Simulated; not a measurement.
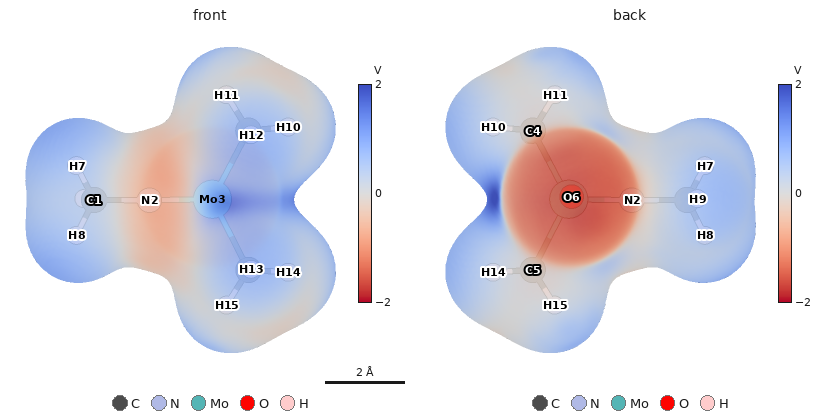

Figure. C3H9MoNO (SMILES C[N]=[Mo]([CH3])([CH3])=[O]). The molecular electrostatic potential painted on the density surface at 0.002 e/bohr³, seen from the front and from behind; red is negative and blue positive.

Geometry: PBE0-D4/def2-TZVP; core potentials replace the inner electrons of Mo.

Level of theory: RKS PBE0-D4/def2-TZVPP.

The calculation's input:

```
crystal:
  periodic: [false, false, false]
  atoms:
    - {symbol: C, position_ang: [-0.701331, -2.382595, 0.677720]}
    - {symbol: N, position_ang: [-0.410846, -1.096167, 0.153646]}
    - {symbol: Mo, position_ang: [0.360216, 0.438103, 0.296099]}
    - {symbol: C, position_ang: [1.691516, 0.574762, -1.335885]}
    - {symbol: C, position_ang: [-1.186402, 1.873582, 0.255186]}
    - {symbol: O, position_ang: [1.197120, 0.509826, 1.750958]}
    - {symbol: H, position_ang: [-0.336419, -3.158768, -0.003186]}
    - {symbol: H, position_ang: [-1.783680, -2.511597, 0.783139]}
    - {symbol: H, position_ang: [-0.234497, -2.530711, 1.658687]}
    - {symbol: H, position_ang: [2.248178, 1.515581, -1.265713]}
    - {symbol: H, position_ang: [2.404002, -0.251265, -1.377798]}
    - {symbol: H, position_ang: [1.102703, 0.566822, -2.259823]}
    - {symbol: H, position_ang: [-1.678091, 1.820154, -0.722439]}
    - {symbol: H, position_ang: [-0.753000, 2.870285, 0.392004]}
    - {symbol: H, position_ang: [-1.941469, 1.711289, 1.026705]}
basis:
  gaussian: {orbitals: def2-TZVPP}
hamiltonian: {xc: pbe0, dispersion: d4}
output: {orbitals: {seedname: orbitals}}
```

Launched as:

```sh
dft run in.yaml --threads 4 --pin off --events-out ev --progress --plain --max-ram 11315MiB
```

> Where is the surface potential most negative and most positive?

The most negative region (about −1.6 V) lies over O6, the most positive (about +1.8 V) over Mo3. O6 is a likely acceptor of a hydrogen bond.

Time and hardware: the PBE0-D4/def2-TZVPP single point behind this (15 atoms in its input) took 7 s (wall time) on 4 threads of Arm Neoverse V1. The host was shared, and the program was a development build.
